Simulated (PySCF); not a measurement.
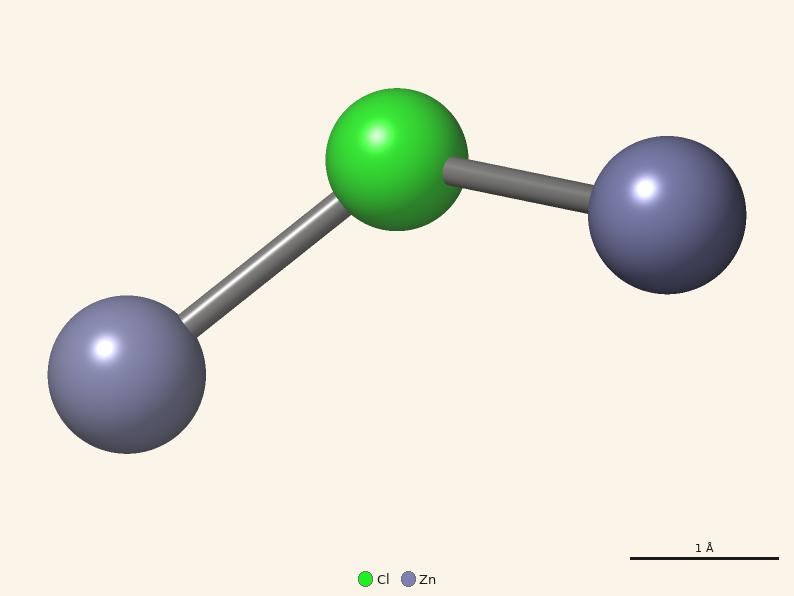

A ball-and-stick model of a molecule. Every bond is drawn as one stick, whatever its order.

The species has charge +1 and is a spin triplet.

What does the picture show?

The species is Zn₂Cl⁺. This geometry has C2v symmetry. It is an open-shell species. Coordination: 1 Cl bent.

The parts below concern this one geometry. Atoms keep their numbers from picture to picture. The geometry was computed by an optimisation with PBE0/def2-SVP.

## Vibrations

Harmonic vibrations computed with UKS-based PBE0, Cl def2-SVP, Zn def2-SVP; non-relativistic; density fitting (PySCF 2.14.0) at a stationary point of the same level.

Question: List the wavenumbers.

Answer: 3 modes: 53, 227, 283 cm⁻¹.

## Spin distribution

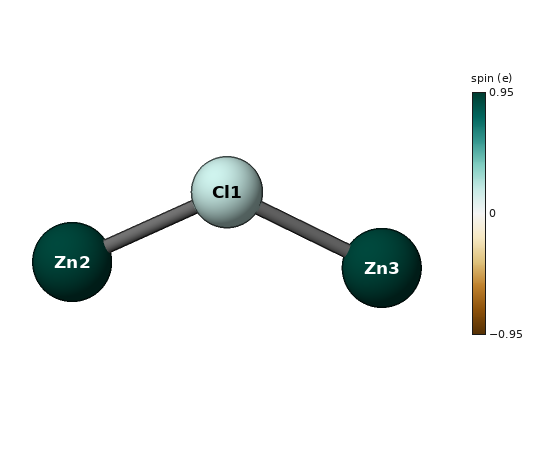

Atoms are coloured by their Mulliken spin populations. Properties computed with UKS-based PBE0, Cl def2-SVP, Zn def2-SVP; non-relativistic; density fitting (PySCF 2.14.0).

List the Mulliken spin populations.

```tsv
atom	value (e)
Cl1	0.19
Zn2	0.90
Zn3	0.90
```

## Charges

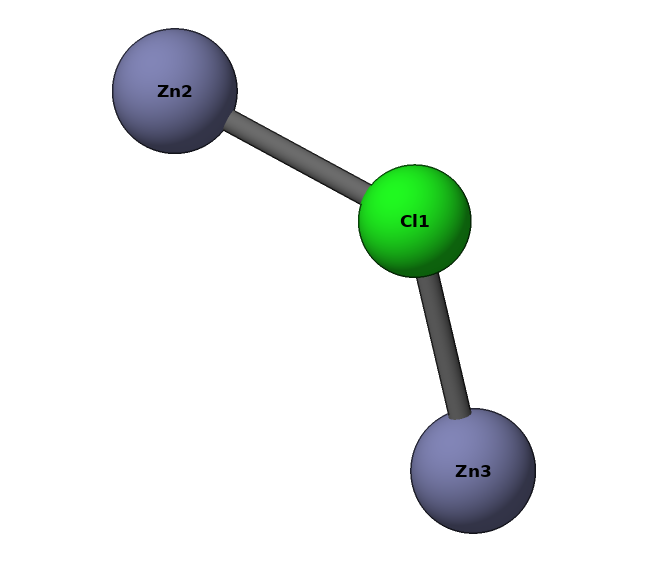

The questions are on Mulliken charges. Properties computed with UKS-based PBE0, Cl def2-SVP, Zn def2-SVP; non-relativistic; density fitting (PySCF 2.14.0).

Give the Mulliken charges atom by atom.

```
atom  value (e)
 Cl1      −0.31
 Zn2       0.66
 Zn3       0.66
```

Mulliken values depend strongly on the basis set. The spin state was imposed, and no run here compares it with a lower spin, which may lie lower.

Run time: the PySCF run behind this (3 atoms in its input) took 30 s (wall time) on 2 threads of Intel Xeon 6975P-C (Granite Rapids). The host was shared with other jobs.
